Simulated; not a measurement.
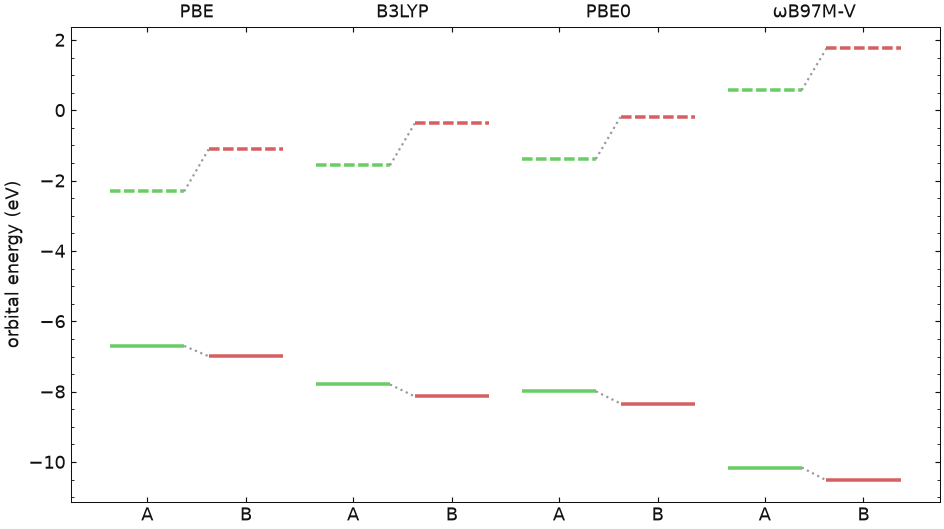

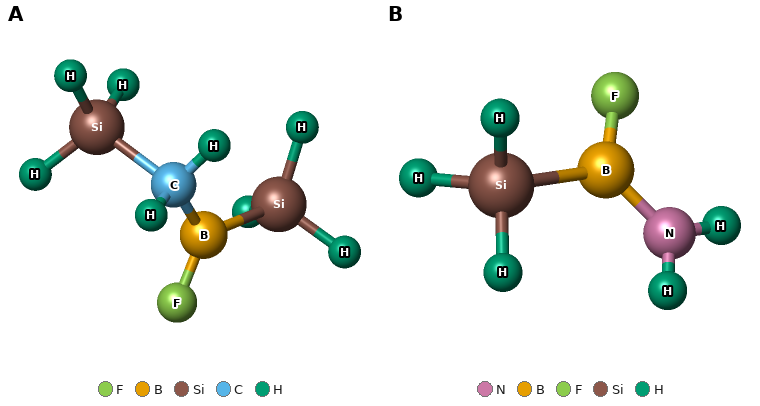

One change: A, CH₈BFSi₂ (SMILES FB([SiH3])C[SiH3]), becomes B, BSiNH₅F (SMILES NB(F)[SiH3]). CH₅Si (bound through C) on B is replaced by NH₂. HOMO (solid) and LUMO (dashed) computed in def2-TZVPP at PBE0-D4/def2-TZVP geometries, both minima by their frequencies, gas phase. Empty levels above zero depend strongly on the basis.

Question: What does the change do to HOMO and LUMO?

Answer: PBE: the HOMO falls by 0.30 eV, the LUMO rises by 1.21 eV, and the separation goes from 4.39 to 5.90 eV. B3LYP: the HOMO falls by 0.34 eV, the LUMO rises by 1.19 eV, and the separation goes from 6.23 to 7.76 eV. PBE0: the HOMO falls by 0.35 eV, the LUMO rises by 1.20 eV, and the separation goes from 6.61 to 8.16 eV. ωB97M-V: the HOMO falls by 0.36 eV, the LUMO rises by 1.18 eV, and the separation goes from 10.73 to 12.28 eV.

Question: Do the functionals agree on the effect?

Answer: They agree on the direction for both levels; the HOMO shift lies between −0.36 and −0.30 eV and the LUMO shift between 1.18 and 1.21 eV, while the separations themselves differ by up to 6.4 eV between functionals.

Caveats: one conformer of each flexible molecule.
